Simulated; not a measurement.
# Deformation potentials of SiO2 (Stishovite) by GW

Aim: how the gap of SiO2 (Stishovite) follows strain, by a semilocal functional, a hybrid and G0W0.

Method: a semilocal functional, HSE06 and G0W0, plane waves, PAW.

## (1) Starting point

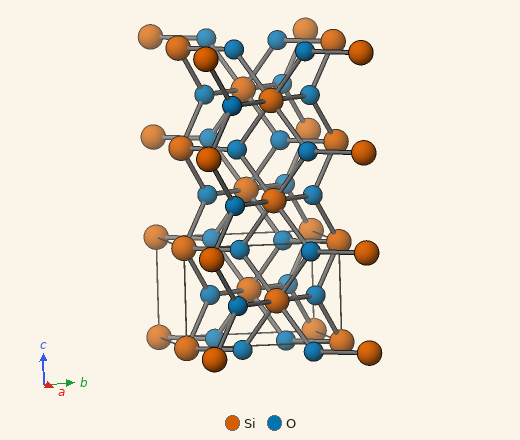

Start, viewed slightly off an axis; silicon orange, oxygen blue. 2×1×3 cells are drawn. Some periodic images of atoms are drawn too.

The cell is from the Crystallography Open Database; the positions were relaxed with PBE.

## (2) Unstrained: PBE

This step: DFT, PBE, plane waves, PAW; PAW set soft_1.

Contents of input.yaml:

```yaml
crystal:
  lattice:
    - [4.1773, 0.0, 0.0]
    - [0.0, 4.1773, 0.0]
    - [0.0, 0.0, 2.6652]
  atoms:
    - { symbol: Si, position: [0.0, 0.0, 0.0] }
    - { symbol: Si, position: [0.5, 0.5, 0.5] }
    - { symbol: O, position: [0.305489156, 0.305489156, 0.0] }
    - { symbol: O, position: [0.194510844, 0.805489156, 0.5] }
    - { symbol: O, position: [0.694510844, 0.694510844, 0.0] }
    - { symbol: O, position: [0.805489156, 0.194510844, 0.5] }
kpoints:
  mp_grid: { grid: [6, 6, 8] }
  band_path:
    path:
      - [0.0, 0.0, 0.0]
      - [0.0, 0.5, 0.0]
      - [0.5, 0.5, 0.0]
      - [0.0, 0.0, 0.5]
      - [0.0, 0.5, 0.5]
      - [0.5, 0.5, 0.5]
    npoints: 1
hamiltonian:
  xc: pbe
  pseudopotentials: { kind: paw, paw: { folder: soft_1 } }
scf:
  occupations: { method: fermi_dirac, width: 0.02 }
  n_extra_bands: 6
output:
  eigenvalues: true
  write_density: true
  write_potential: true
  elf: true
  volumetric_format: npy
```

On the command line:

```console
dft run input.yaml --threads 3 --pin off --max-ram 92160MiB --backend cuda --events-out ev --progress --plain --runs-dir out --devices 1 --max-vram 13GiB
```

Numbers of over 12 decimals in the logs are rounded to 6 here.

Output:

```text
scf.n_extra_bands = 6 over 16 filled bands (N_el = 32.0): the run solves 22 bands
GPUs: using 1 of 1 available (devices: 1).
Engine: dft, x86_64-unknown-linux-gnu
Pseudopotentials: kind: paw
Pseudopotential: Si, paw, valence charge 4, recommended cutoff 420 eV (normal), soft_1/Si.paw
Pseudopotential: O, paw, valence charge 6, recommended cutoff 420 eV (normal), soft_1/O.paw
Functional definition: PBE
  parameter kappa = 0.804
  parameter beta = 0.066725
  exchange = pbe_x(kappa = kappa, mu = beta*pi^2/3)
  correlation = pbe_c(beta = beta)
device memory: the entry about to start is reckoned to put 1.5 GiB on a device that reports 66.7 GiB free (of which the cap on the GPU budget leaves the run 13.0 GiB)
GPU FFT provider: cuFFT
GPU libraries: cuBLAS 13.8.2, cuFFT 12.4.0, cuSOLVER 12.3.4
Crystal: 6 atoms, lattice volume = 46.507 Å³
Basis set: ecut = 420 eV, 913 PW (Γ)
Bands: 22, of which v1, the nominal top of the filled ones, is band 16 counted from 1 (15 counted from 0)
Symmetry: 16 space group operations
Space group: P42/mnm (ITA 136), of the structure as read, at distance tolerance 3.6e-5 Å
k-points: 50 of 288
Non-local potential: Si, projectors of the file, l = 0: 2, l = 1: 2, l = 2: 1
Non-local potential: O, projectors of the file, l = 0: 2, l = 1: 2, l = 2: 1
PAW form: soft (Blöchl's): semilocal exchange-correlation on the pseudo side does not see the compensation charge
PAW one-centre angular grid: Si, 110 points (default); XC on 64 Gauss nodes
PAW one-centre angular grid: O, 110 points (default); XC on 64 Gauss nodes
Initial density: superposition of atomic densities (chi_scale 0.1, normalization cell, long waves kept (reshape's long-wave potential 0.00 eV rms))
Initial wavefunctions: pseudopotential atomic-orbital guess
GPU buffer pool allocated for 16200 grid points (all kernels)
GPU transforms: local potential and band sums: pruned to the plane-wave sphere, on 27×27×18
Functional: x = pbe(κ = 0.804, μ = 0.219515), c = pbe(β = 0.066725)
SCF iter   1: F=—  HF=-3549.219234 eV  |F-HF|=—  |Δ(HF+E_count)|=         —  Δρ=1.49e-1  dr2=8.33e0  ethr=3.10e-3  ⟨swp⟩=6.3  Hψ=5997  notcnv=0
preconditioner: auto → none  [insulator: Δε(μ)=6.744 eV  Ē_g=19.695 eV  σ=0.020 eV  W_gap=1.00  n_scr=10 (ndim 8)  ℏωp=30.8 eV  f_vac=0.000  D(μ)=0.00/eV (n_scr^D=0)  ε∞_Penn≈3.4]
SCF iter   2: F=—  HF=-3547.098137 eV  |F-HF|=—  |Δ(HF+E_count)|=    2.12e0  Δρ=6.51e-2  dr2=7.15e-1  ethr=3.10e-3  ⟨swp⟩=3.5  Hψ=2921  notcnv=0  defer=100
SCF iter   3: F=—  HF=-3546.955482 eV  |F-HF|=—  |Δ(HF+E_count)|=   1.43e-1  Δρ=2.38e-2  dr2=9.26e-2  ethr=2.24e-3  ⟨swp⟩=2.9  Hψ=2351  notcnv=0  defer=100
SCF iter   4: F=—  HF=-3546.986816 eV  |F-HF|=—  |Δ(HF+E_count)|=   3.13e-2  Δρ=1.59e-3  dr2=6.27e-4  ethr=2.89e-4  ⟨swp⟩=2.0  Hψ=1222  notcnv=0  defer=100
SCF iter   5: F=—  HF=-3546.987227 eV  |F-HF|=—  |Δ(HF+E_count)|=   4.11e-4  Δρ=2.25e-4  dr2=6.39e-6  ethr=1.96e-6  ⟨swp⟩=2.0  Hψ=1779  notcnv=0  defer=100
SCF iter   6: F=—  HF=-3546.987308 eV  |F-HF|=—  |Δ(HF+E_count)|=   8.06e-5  Δρ=3.97e-5  dr2=3.54e-7  ethr=2.00e-8  ⟨swp⟩=2.0  Hψ=1900  notcnv=0  defer=100
SCF iter   7: F=-3546.987308 eV  HF=-3546.987308 eV  |F-HF|=1.56e-9  |Δ(HF+E_count)|=   1.31e-7  Δρ=3.32e-6  dr2=2.68e-9  ethr=3.13e-10  ⟨swp⟩=9.3  Hψ=4536  notcnv=0
SCF 1 converged in 7 iterations: F = -3546.987308 eV  dr2 = 2.68e-9
[...]
device memory: the entry about to start is reckoned to put 0.8 GiB on a device that reports 66.6 GiB free (of which the cap on the GPU budget leaves the run 13.0 GiB)
NSCF: frozen V_eff on 6 k-points
SCF converged after 7 iterations
Free energy (F): -3546.987308 eV
Harris-Foulkes:  -3546.987308 eV  (|F-HF|=1.56e-9)
Internal energy: -3546.987308 eV  (E = F + TS)
E sigma→0 (E₀):  -3546.987308 eV
Fermi energy:    13.387909 eV
--- Per-component energies (eV) ---
  E_band       = 65.754319
  E_kinetic    = 788.937897
  E_local      = -1202.095972  (includes V_loc(G=0)·N_el)
  E_nonlocal   = 250.229227
  E_hartree    = 440.909574
  E_xc         = -405.744291
  E_vxc        = -470.490467  (∫ρ·V_xc dr)
  E_paw        = -1678.671790  (= ΣΔE_a)
  E_vpaw       = -182.647399  (= ΣTr[D̂ρ^β])
  E_aug_tail   = 0.003175  (compensation charges beyond the density's cutoff)
  E_ewald      = -1740.555127
  E_smearing   = -0.000000  (= −TS)
  E_closure    = -0.000000  (closes the sum)
  Σ components = -3546.987308   (vs F -3546.987308, Δ=0.00e0)
--- Band table (eV; the first three rows and the last of 50) ---
  k-point 0: bands = [... 12 lower, 8.0859, 9.6836, 9.6836, 10.5746, 16.2013, 17.3380, 19.1070, 19.1070, ... 2 higher]
  k-point 1: bands = [... 12 lower, 7.3642, 9.5322, 9.5322, 10.3839, 16.9240, 18.4282, 19.9961, 19.9961, ... 2 higher]
  k-point 2: bands = [... 12 lower, 6.1776, 9.0548, 9.0548, 9.7788, 18.0726, 20.4806, 20.8105, 21.8733, ... 2 higher]
  k-point 49: bands = [... 12 lower, 8.8220, 8.8220, 9.0085, 9.0085, 17.7620, 17.7620, 21.6483, 21.6483, ... 2 higher]
```

Wall time 8.2 s (1 × NVIDIA H100 80GB HBM3 (shared by 6 runs) with 3 threads of AMD EPYC 7R13 (Zen 3), shared host); peak memory 0.87 GiB; 4.6 s of CPU time.

In the SCF lines HF is the Harris–Foulkes energy and dr2 the Hartree energy of the density residual, in eV; the loop may stop once dr2 is under the threshold and the program's other checks hold. Hψ counts applications of the Hamiltonian.

Numbers from this step:

* gap: 5.627 eV
* valence top at: Γ
* conduction bottom at: Γ
* least direct gap: 5.627 eV

The gap is direct, at Γ.

## (3) Unstrained: G0W0

G0W0 replaces the xc potential by the self-energy, built once from these orbitals. Only a window of levels is corrected, while the sums run over the empty bands that the input names. This step takes PAW set soft_1 files.

This step: G0W0 on PBE, plane waves, PAW; PAW set soft_1.

input.yaml, the sections that differ from step 2:

```yaml
kpoints:
  mp_grid: { grid: [4, 4, 6] }
scf:
  occupations: { method: fixed }
gw:
  n_empty_bands: 174
  ecut_chi: 140
  qp_bands: [v2, c2]
  qp_kpoints: band_edges
  screening: { model: contour_deformation }
# crystal, hamiltonian: as in step 2
# output: removed
```

Output:

```text
GPUs: using 1 of 1 available (devices: 1).
[...]
GPU FFT provider: cuFFT
GPU libraries: cuBLAS 13.8.2, cuFFT 12.4.0, cuSOLVER 12.3.4
Crystal: 6 atoms, lattice volume = 46.507 Å³
Basis set: ecut = 420 eV, 913 PW (Γ)
Bands: 22, of which v1, the nominal top of the filled ones, is band 16 counted from 1 (15 counted from 0)
Symmetry: 16 space group operations
[...]
k-points: 24 of 96
[...]
GPU buffer pool allocated for 16200 grid points (all kernels)
[...]
SCF iter   1: F=—  HF=-3549.219341 eV  |F-HF|=—  |Δ(HF+E_count)|=         —  Δρ=1.50e-1  dr2=8.33e0  ethr=3.10e-3  ⟨swp⟩=4.2  Hψ=2371  notcnv=0  defer=95
[...]
SCF iter   7: F=-3546.987177 eV  HF=-3546.987177 eV  |F-HF|=1.06e-9  |Δ(HF+E_count)|=   5.27e-8  Δρ=3.25e-6  dr2=4.02e-9  ethr=3.13e-10  ⟨swp⟩=9.7  Hψ=2263  notcnv=0
SCF 1 converged in 7 iterations: F = -3546.987177 eV  dr2 = 4.02e-9
[...]
NSCF: frozen V_eff on 24 k-points, pencils in batches of 32, up to order 88
[...]
NSCF: frozen V_eff on 24 k-points
G₀W₀ screening: q 1/24
[... further progress lines ...]
SCF converged after 7 iterations
Free energy (F): -3546.987177 eV
[...]
Internal energy: -3546.987177 eV  (E = F + TS)
E sigma→0 (E₀):  -3546.987177 eV
Fermi energy:    10.574724 eV
[...]
--- Band table (eV; the first three rows and the last of 24) ---
  k-point 0: bands = [... 12 lower, 8.0860, 9.6838, 9.6838, 10.5747, 16.2013, 17.3380, 19.1071, 19.1071, ... 2 higher]
  k-point 1: bands = [... 12 lower, 6.9515, 9.4089, 9.4089, 10.2309, 17.3391, 19.1264, 20.5820, 20.5820, ... 2 higher]
  k-point 2: bands = [... 12 lower, 5.8511, 8.5924, 8.5924, 9.1390, 18.5658, 20.9577, 21.4045, 22.9374, ... 2 higher]
  k-point 23: bands = [... 12 lower, 8.8221, 8.8221, 9.0086, 9.0086, 17.7621, 17.7621, 21.6484, 21.6484, ... 2 higher]
--- G₀W₀: contour deformation, 6 samples at zero and on the imaginary axis and 2 off it, 96 q-points, 174 empty bands' worth ---
  eigenvalues of the whole cell's RPA ε∞ on this k-mesh (on a slab, of 1 + 4πα/V) = 3.2309, 3.2309, 3.3897; static W/v taken at q = 0 is 0.304325
  gw.qp_kpoints: band_edges: 5 of 24 stored k-points solved, in 1 pass; an edge of the gap read off the rows below is read off those points alone
    valence top: of the k-points left out ik 5 came nearest to being solved in a further pass, in band 16 (counted from 1, as in the quasiparticle table): it holds the edge there only if its correction is more favourable than any solved in that band by at least 0.597 eV; those differ by 0.322 eV
    conduction bottom: of the k-points left out ik 12 came nearest to being solved in a further pass, in band 17 (counted from 1, as in the quasiparticle table): it holds the edge there only if its correction is more favourable than any solved in that band by at least 1.189 eV; those differ by 0.171 eV
    ik  band        ε_KS         Σx   Σc(E_QP)       V_xc       Z   E_QP_lin       E_QP  E_QP is
     0    15      9.6838   -27.7914     4.4890   -22.0622  0.8150     8.4349     8.4436  root
     0    16     10.5747   -28.2745     4.7607   -22.2795  0.8125     9.3316     9.3404  root
     0    17     16.2013   -13.8690    -4.3836   -19.8590  0.8463    17.8184    17.8078  root
     0    18     17.3380    -7.7554    -4.5618   -13.5886  0.8622    18.6162    18.6094  root
     1    15      9.4089   -27.5899     4.5408   -21.7608  0.8142     8.1109     8.1206  root
     1    16     10.2309   -27.9578     4.7960   -21.8640  0.8120     8.9230     8.9331  root
     1    17     17.3391   -14.2000    -4.4839   -20.4618  0.8408    19.1310    19.1169  root
     1    18     19.1264    -9.3381    -4.7847   -15.7007  0.8493    20.7163    20.7042  root
[...]
23    15      9.0086   -27.4421     4.9663   -21.0279  0.8083     7.5468     7.5607  root
    23    16      9.0086   -27.4421     4.9663   -21.0279  0.8083     7.5468     7.5607  root
    23    17     17.7621   -11.8276    -4.5881   -18.1004  0.8487    19.4593    19.4467  root
    23    18     17.7621   -11.8276    -4.5881   -18.1004  0.8487    19.4593    19.4467  root
```

The job ended after 17 s (1 × NVIDIA H100 80GB HBM3 (shared by 6 runs) with 3 threads; peak memory 1.2 GiB; 25 s of CPU time).

This step gave:

| Property | Result |
| --- | --- |
| bands summed | 190 |
| RPA ε∞ on this mesh (eigenvalues) | 3.231, 3.231, 3.390 |
| plane waves in the screening matrix | 181 |
| q-points in the mesh | 96 |
| G0W0 gap on the mesh | 8.467 eV |
| k of the valence top | 0, 0, 0 |
| k of the conduction bottom | 0, 0, 0 |
| starting gap on the mesh | 5.627 eV |
| Z at the valence top | 0.8125 |
| Z at the conduction bottom | 0.8463 |
| least direct G0W0 gap on the computed points | 8.467 eV |

The gap on the mesh goes from 5.63 eV to 8.47 eV, a correction of +2.84 eV. Between the two edge states, bare exchange in place of the xc potential would open the gap by 11.99 eV, and correlation takes back 9.14 eV.

## (4) Unstrained: HSE06

HSE06 mixes in a quarter of exact exchange at short range. Exchange couples all pairs of k points, which makes a full band path dear, so levels are read on the mesh and at chosen points.

This step: DFT, HSE06, plane waves, PAW; PAW set soft_1.

input.yaml, as its differences from that of step 3:

```diff
@@ -14,4 +14,13 @@
   mp_grid: { grid: [4, 4, 6] }
+  band_path:
+    path:
+      - [0.0, 0.0, 0.0]
+      - [0.0, 0.5, 0.0]
+      - [0.5, 0.5, 0.0]
+      - [0.0, 0.0, 0.5]
+      - [0.0, 0.5, 0.5]
+      - [0.5, 0.5, 0.5]
+    npoints: 1
 hamiltonian:
-  xc: pbe
+  xc: hse06
   pseudopotentials: { kind: paw, paw: { folder: soft_1 } }
@@ -19,7 +28,8 @@
   occupations: { method: fixed }
-gw:
-  n_empty_bands: 174
-  ecut_chi: 140
-  qp_bands: [v2, c2]
-  qp_kpoints: band_edges
-  screening: { model: contour_deformation }
+  n_extra_bands: 6
+output:
+  eigenvalues: true
+  write_density: true
+  write_potential: true
+  elf: true
+  volumetric_format: npy
```

Output:

```text
[...]
GPUs: using 1 of 1 available (devices: 1).
[...]
davidson cushion auto → on  (no smearing: the cushion is to keep the highest requested band from converging to the state above it; pin scf.eigensolver.cushion to override)
[...]
GPU FFT provider: cuFFT
GPU libraries: cuBLAS 13.8.2, cuFFT 12.4.0, cuSOLVER 12.3.4
Crystal: 6 atoms, lattice volume = 46.507 Å³
Basis set: ecut = 420 eV, 913 PW (Γ)
Bands: 22, of which v1, the nominal top of the filled ones, is band 16 counted from 1 (15 counted from 0)
Symmetry: 16 space group operations
[...]
k-points: 24 of 96
[...]
GPU buffer pool allocated for 16200 grid points (all kernels)
[...]
SCF iter   1: F=—  HF=-3549.197054 eV  |F-HF|=—  |Δ(HF+E_count)|=         —  Δρ=1.50e-1  dr2=8.35e0  ethr=1.00e-1  ⟨swp⟩=5.2  Hψ=1909  notcnv=0
[...]
SCF iter   5: F=-3547.000117 eV  HF=-3547.000117 eV  |F-HF|=6.30e-7  |Δ(HF+E_count)|=   8.79e-4  Δρ=2.50e-4  dr2=1.16e-5  ethr=1.34e-5  ⟨swp⟩=3.8  Hψ=1501  notcnv=0  defer=3
SCF 1 stopped early in 5 iterations: F = -3547.000117 eV  dr2 = 1.16e-5
[...]
GPU FFT provider: cuFFT
GPU libraries: cuBLAS 13.8.2, cuFFT 12.4.0, cuSOLVER 12.3.4
[...]
GPU buffer pool allocated for 16200 grid points (all kernels)
[...]
Exchange kernel: α = 0.2500, screened, ω = 0.2079 Å⁻¹, Wigner–Seitz truncation, v(0) = 1037.1077 eV·Å³, q-mesh 4×4×6, nearest image of the exchange supercell L = 15.99 Å, pair-density grid 30×30×18, without the augmentation charges, whose exchange is taken in its separable form by FFT convolution over the k-point mesh (the finest that the files' search goes to), smooth part of the exact exchange by density-matrix convolution in up to 1.22 GiB of GPU memory as planned if the GPU has room (build and FFT work areas not counted)
Frozen-core exchange: fock
SCF iter   1: F=—  HF=-3547.846871 eV  |F-HF|=—  |Δ(HF+E_count)|=         —  Δρ=9.29e-3  dr2=2.45e-2  ethr=3.63e-7  ⟨swp⟩=8.6  Hψ=3268  notcnv=0
[...]
SCF iter   7: F=-3547.845843 eV  HF=-3547.845843 eV  |F-HF|=7.77e-8  |Δ(HF+E_count)|=   4.76e-6  Δρ=1.57e-5  dr2=3.86e-7  ethr=4.91e-9  ⟨swp⟩=4.0  Hψ=2002  notcnv=0
SCF 2 stopped early in 7 iterations: F = -3547.845843 eV  dr2 = 3.86e-7
[...]
hybrid outer 1: dexx = +1.094e-2 eV, tail = 1.49e-5 eV
GPU FFT provider: cuFFT
GPU libraries: cuBLAS 13.8.2, cuFFT 12.4.0, cuSOLVER 12.3.4
GPU buffer pool allocated for 16200 grid points (all kernels)
[...]
Frozen-core exchange: fock
SCF iter   1: F=—  HF=-3547.845915 eV  |F-HF|=—  |Δ(HF+E_count)|=         —  Δρ=3.74e-5  dr2=3.61e-7  ethr=2.32e-7  ⟨swp⟩=3.9  Hψ=1383  notcnv=0
[...]
SCF iter   3: F=-3547.845915 eV  HF=-3547.845915 eV  |F-HF|=2.00e-8  |Δ(HF+E_count)|=   1.04e-8  Δρ=1.04e-5  dr2=3.67e-8  ethr=2.93e-10  ⟨swp⟩=3.2  Hψ=1644  notcnv=0
SCF 3 converged in 3 iterations: F = -3547.845915 eV  dr2 = 3.67e-8
hybrid outer 2: dexx = +1.468e-7 eV, tail = 8.16e-8 eV, Δε = 1.56e-3 eV (about 1.28e-4 eV left of the loop's levels)
the search or the solves at the SCF's close seem to have found levels that the self-consistency loop had missed (the run counts 1). By its estimate they hold under 1e-12 electrons; where the run keeps them, the occupations were computed again with them
[...]
hybrid SCF converged: 2 outer / 10 inner (+5 warm-up), last move |dexx| = 1.47e-7 eV, tail = 8.16e-8 eV
Stability not checked: this state was not tested for a lower state beside it, because the functional holds exact exchange (a hybrid, or Hartree-Fock), whose exchange loop this test does not read (fock_operator; see scf.lower_state_search)
Free energy (F): -3547.845915 eV
Frozen-core exchange: fock
[...]
Internal energy: -3547.845915 eV  (E = F + TS)
E sigma→0 (E₀):  -3547.845915 eV
Fermi energy:    9.191728 eV
[...]
--- Band table (eV; the first three rows and the last of 24) ---
  k-point 0: bands = [... 12 lower, 6.7980, 8.3517, 8.3517, 9.1917, 16.9271, 17.9623, 19.8205, 19.8205, ... 2 higher]
  k-point 1: bands = [... 12 lower, 5.6099, 8.0517, 8.0517, 8.8234, 18.1317, 19.8950, 21.4024, 21.4024, ... 2 higher]
  k-point 2: bands = [... 12 lower, 4.1859, 7.1523, 7.1523, 7.6666, 19.4086, 22.0357, 22.1934, 23.9536, ... 2 higher]
  k-point 23: bands = [... 12 lower, 7.3945, 7.3945, 7.5125, 7.5125, 18.5188, 18.5188, 22.4253, 22.4253, ... 2 higher]
```

Elapsed: 17 s, on 1 × NVIDIA H100 80GB HBM3 (shared by 6 runs) with 3 threads; peak memory 1.3 GiB; 19 s of CPU time.

This step gave:

* gap: 7.735 eV
* valence top at: Γ
* conduction bottom at: Γ
* least direct gap: 7.735 eV
* exact-exchange fraction: 0.25

The gap stands +2.11 eV against PBE.

## (5) Hydrostatic -2.0 %: PBE

This step: DFT, PBE, plane waves, PAW; PAW set soft_1.

The cell differs from the one that the last finished run ended in (a 4.177 → 4.094 Å, b 4.177 → 4.094 Å, c 2.665 → 2.612 Å).

Contents of input.yaml:

```yaml
crystal:
  lattice:
    - [4.093754, 0.0, 0.0]
    - [0.0, 4.093754, 0.0]
    - [0.0, 0.0, 2.611896]
  atoms:
    - { symbol: Si, position: [0.0, 0.0, 0.0] }
    - { symbol: Si, position: [0.5, 0.5, 0.5] }
    - { symbol: O, position: [0.303622786, 0.303622786, 0.0] }
    - { symbol: O, position: [0.196377214, 0.803622786, 0.5] }
    - { symbol: O, position: [0.696377214, 0.696377214, 0.0] }
    - { symbol: O, position: [0.803622786, 0.196377214, 0.5] }
kpoints:
  mp_grid: { grid: [6, 6, 8] }
  band_path:
    path:
      - [0.0, 0.0, 0.0]
      - [0.0, 0.5, 0.0]
      - [0.5, 0.5, 0.0]
      - [0.0, 0.0, 0.5]
      - [0.0, 0.5, 0.5]
      - [0.5, 0.5, 0.5]
    npoints: 1
hamiltonian:
  xc: pbe
  pseudopotentials: { kind: paw, paw: { folder: soft_1 } }
scf:
  occupations: { method: fermi_dirac, width: 0.02 }
  n_extra_bands: 6
output:
  eigenvalues: true
```

Output:

```text
[...]
GPUs: using 1 of 1 available (devices: 1).
[...]
GPU FFT provider: cuFFT
GPU libraries: cuBLAS 13.8.2, cuFFT 12.4.0, cuSOLVER 12.3.4
Crystal: 6 atoms, lattice volume = 43.772 Å³
Basis set: ecut = 420 eV, 825 PW (Γ)
Bands: 22, of which v1, the nominal top of the filled ones, is band 16 counted from 1 (15 counted from 0)
Symmetry: 16 space group operations
[...]
k-points: 50 of 288
[...]
GPU buffer pool allocated for 16200 grid points (all kernels)
[...]
SCF iter   1: F=—  HF=-3549.055741 eV  |F-HF|=—  |Δ(HF+E_count)|=         —  Δρ=1.62e-1  dr2=8.82e0  ethr=3.10e-3  ⟨swp⟩=6.3  Hψ=6008  notcnv=0
[...]
SCF iter   7: F=-3546.618068 eV  HF=-3546.618068 eV  |F-HF|=4.04e-10  |Δ(HF+E_count)|=   1.12e-7  Δρ=3.75e-6  dr2=3.66e-9  ethr=3.13e-10  ⟨swp⟩=9.3  Hψ=4617  notcnv=0
SCF 1 converged in 7 iterations: F = -3546.618068 eV  dr2 = 3.66e-9
[...]
SCF converged after 7 iterations
Free energy (F): -3546.618068 eV
[...]
Internal energy: -3546.618068 eV  (E = F + TS)
E sigma→0 (E₀):  -3546.618068 eV
Fermi energy:    14.942887 eV
[...]
--- Band table (eV; the first three rows and the last of 50) ---
  k-point 0: bands = [... 12 lower, 9.1405, 10.6488, 10.6488, 11.6057, 18.2801, 18.6273, 20.6092, 20.6092, ... 2 higher]
  k-point 1: bands = [... 12 lower, 8.4185, 10.4810, 10.4810, 11.3885, 18.9586, 19.8147, 21.5425, 21.5425, ... 2 higher]
  k-point 2: bands = [... 12 lower, 7.1361, 9.9612, 9.9612, 10.7052, 19.9548, 22.1733, 22.2783, 23.5188, ... 2 higher]
  k-point 49: bands = [... 12 lower, 9.7841, 9.7841, 9.8746, 9.8746, 19.4047, 19.4047, 23.2052, 23.2052, ... 2 higher]
```

It took 5.5 s on 1 × NVIDIA H100 80GB HBM3 (shared by 6 runs) with 3 threads; peak memory 0.86 GiB.

Numbers from this step:

```yaml
gap: 6.674 eV
valence_top_at: Γ
conduction_bottom_at: Γ
least_direct_gap: 6.674 eV
```

The gap is direct, at Γ.

(Part 1 of 3 ends here.)

[Paths, hosts, dates, memory and timing lines, banners, echoed tables and standing remarks are left out of the program output.]

[Logs are printed without paths, hosts, clocks, repeated set-up lines and the standing remarks that a program may print on its own settings, such as how far it seeks lower states.]

[Runs of the session that timed out or met a known fault of the program may be left out.]

[Cells called generated may have been cut or substituted from an entry of the Crystallography Open Database or the Materials Project.]

[Hosts, paths, dates, database ids (printed as entryN), source tags and the programs' standing remarks are cut or masked in the printed files.]
